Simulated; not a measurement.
BH3O (SMILES BO)

The calculation's input:

```
crystal:
  periodic: [false, false, false]
  atoms:
    - {symbol: B, position_ang: [-0.226600, -0.352800, 0.074700]}
    - {symbol: O, position_ang: [0.413500, 0.801800, 0.345900]}
    - {symbol: H, position_ang: [-0.820300, -0.865500, 0.977800]}
    - {symbol: H, position_ang: [-0.190600, -0.828900, -1.028100]}
    - {symbol: H, position_ang: [0.874000, 1.171800, -0.411700]}
basis:
  gaussian:
    orbitals: def2-SVP
hamiltonian:
  xc: hf
accuracy: high
output: {forces: true, orbitals: {seedname: orbitals}}
```

Launched as:

```sh
dft run job.yaml --threads 1 --pin off --max-ram 2610MiB --events-out events.jsonl --progress --plain --runs-dir runs
```

Geometry: PBE0-D4/def2-TZVP.

These are results of isolated molecule in a Gaussian basis; Hartree-Fock, not measurements.

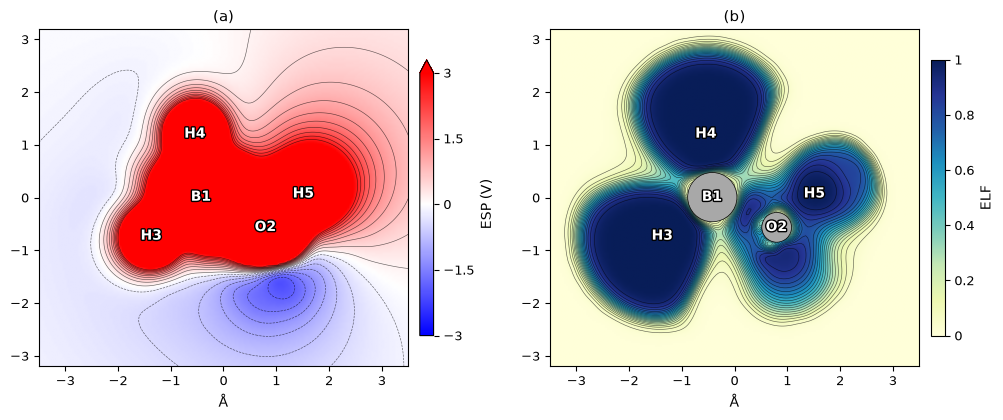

Figure 1. (a) electrostatic potential; (b) ELF on the molecular plane. Grey discs cover the atomic cores in the ELF map.

> Interpret the plot.

Atoms in the plane: B, O and H.
B–O (1.35 Å): the ELF peaks at about 0.90 between the atoms; a polar covalent bond.
O–H (0.96 Å): the ELF climbs to about 1 towards the hydrogen, as it does in any bond to H; an ordinary covalent bond to hydrogen.
B–H (1.20 Å): the ELF climbs to about 1 towards the hydrogen: a covalent bond by its length.
The ELF also peaks beside O2, away from the bonds: lone-pair regions.
In this plane, outside the dense part of the molecule, the potential is most negative (−2.1 V) near O2.

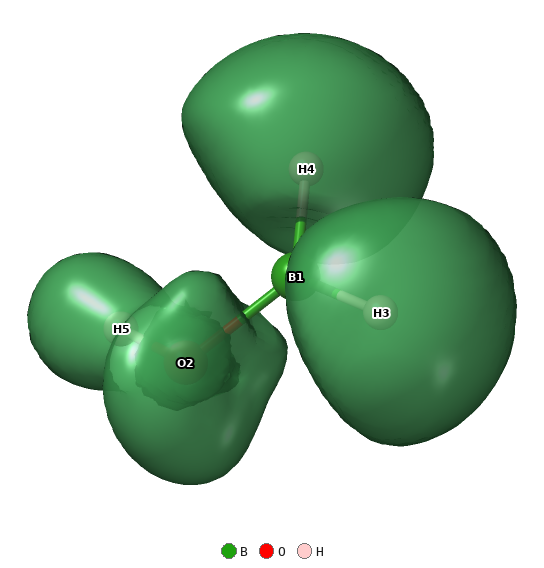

Figure 2. Isosurface of the ELF at 0.75 (green), seen at a tilt. Only the valence region is drawn (cores and ρ < 0.01 e/Å³ removed).

> Where are the electrons localised?

At this value the surface marks out two regions around hydrogen nuclei and one joined region spread over several atoms (H, O), in which their bonds and any lone pairs are merged.

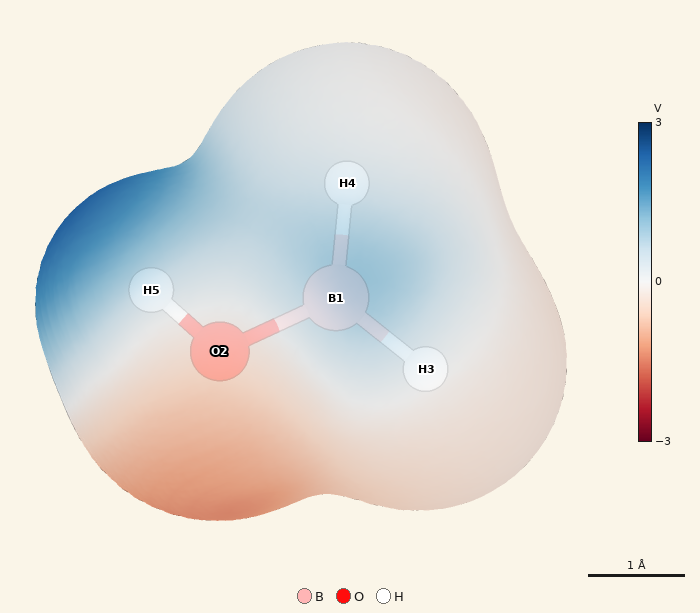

Figure 3. The molecular electrostatic potential painted on the density surface at 0.001 e/bohr³, seen across its widest extent; the colour scale runs from red (negative) to blue (positive).

> Where is the surface potential most negative and most positive?

The most negative region (about −1.4 V) lies over O2, the most positive (about +2.4 V) over H5. O2 is a likely acceptor of a hydrogen bond.

> What dipole moment does the calculation give?

Its dipole moment is 1.69 D.

Timing: the run behind this (5 atoms in its input) needed 1.4 s of wall time on one thread of AMD EPYC 7R43 (Zen 3). The host was shared, so the time is rough. The program was a development build.
